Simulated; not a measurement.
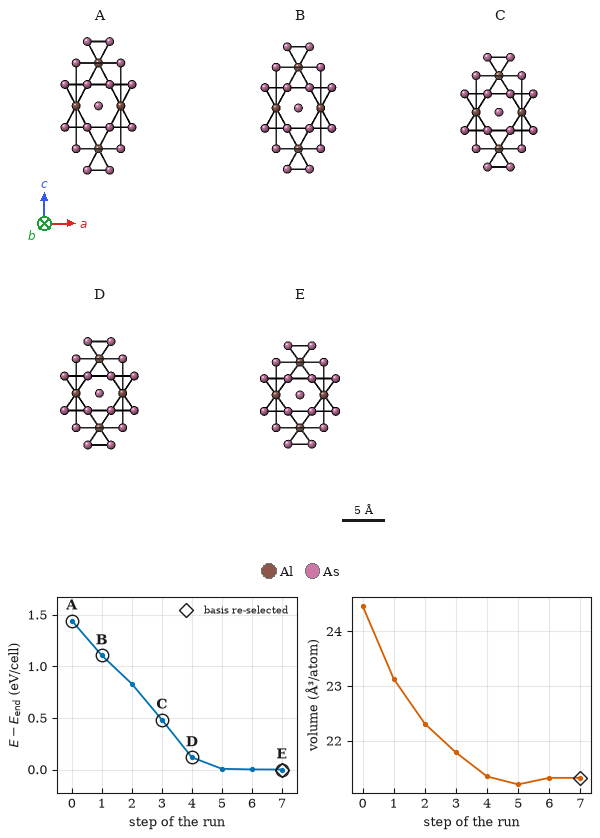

Frames of a relaxation of crystalline AlAs5 (a generated structure, set up in I4/mmm) (coarse preliminary run), marked on the history of the run. Style: ball-and-stick. Shown: the conventional cell (2 times the calculation's cell), along the b axis. Lengths and directions refer to the drawn axes.

These are results of DFT PBE, scalar-relativistic, plane waves, PAW, not measurements. Settings: plane-wave cutoff 420 eV; k-point mesh 4 × 4 × 4; occupations gaussian; smearing width 0.1 eV; no spin polarisation; cell and atoms relaxed; force threshold 0.04 eV/Å; at most 70 steps.

**What happens along the run?**

The atoms keep their places relative to the cell (all moves are under 0.005 Å). The volume changes by −12.9 %, with a = b 5.349 → 5.709 Å (+6.7 %), c 10.261 → 7.849 Å (−23.5 %). Some distances before and after: Al–As 3.187 → 2.815 Å, As–As 3.187 → 2.815 Å, As–As 2.675 → 2.855 Å. The space group stays I4/mmm (No. 139). After 6 accepted moves (7 points after the start) the energy has fallen by 1.443 eV per cell of the calculation. All forces vanish by symmetry, so only the cell relaxes. Pressure: −3.74 GPa at the start and 0.00 GPa at the end. At 1 point the geometry stayed and the basis and grid were re-selected for the new cell (energy shift of 0.9 meV per cell of the calculation at most each time). Energy changes below include the shifts from bases selected anew. From step 0 to 1: volume −5.5 %, energy −0.337 eV per cell of the calculation. From step 1 to 3: volume −5.8 %, energy −0.623 eV per cell of the calculation. From step 3 to 4: volume −2.0 %, energy −0.365 eV per cell of the calculation. From step 4 to 7: volume −0.1 %, energy −0.118 eV per cell of the calculation.

Timing: the PBE cell relaxation behind this (6 atoms in its input) needed 20 s of wall time on one thread of Intel Xeon 6975P-C (Granite Rapids), with a peak memory of 0.51 GiB. The command was `dft run input.yaml --threads 1 --pin off --max-ram 2560MiB --backend cpu --events-out ev --progress --plain --runs-dir out`. The host was shared with other jobs. The program was a development build.
